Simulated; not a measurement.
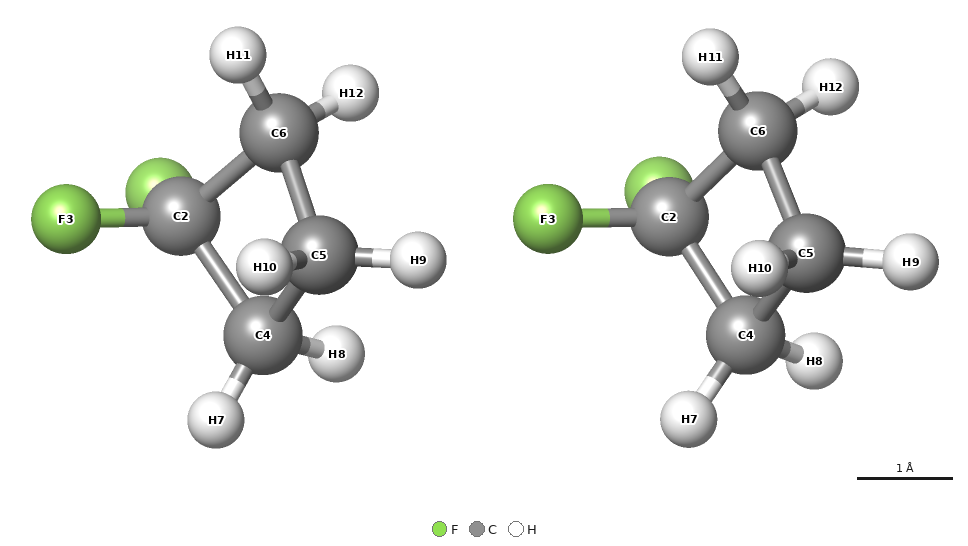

Two geometries of C₄H₆F₂ (coarse preliminary run), drawn at one scale. One is the start of a relaxation, the other its converged end. The picture is a ball-and-stick view, seen from a free direction.

Method: RKS PBE-D4/def2-SVP. (force threshold 0.03 eV/Å; at most 200 steps)

**Which geometry has the lower energy?**

The right one is the relaxed one. The start comes from a force field. The energy falls by 0.236 eV in 5 accepted moves (6 points after the start). Largest force component: 2.3 eV/Å at the start, 0.02 eV/Å at the end. The line search rejected the trial step at point 2 of the run, counted from 0. The atom that moves furthest after the best rigid fit is an F atom (0.16 Å). Largest moves by element: F 0.16 Å, H 0.13 Å, C 0.07 Å. Some distances before and after: C–H 1.047 → 1.107 Å, C–F 1.322 → 1.372 Å, C–C 1.570 → 1.538 Å, C–C 1.538 → 1.556 Å. Among the angles between lasting bonds that change: C–C–H 120.5° → 116.7°, C–C–C 88.1° → 90.9°, F–C–C 114.7° → 112.0°.

Timing: the run behind this (12 atoms in its input) took 8 s (wall time) on 4 threads (processor not recorded). The program was a development build.
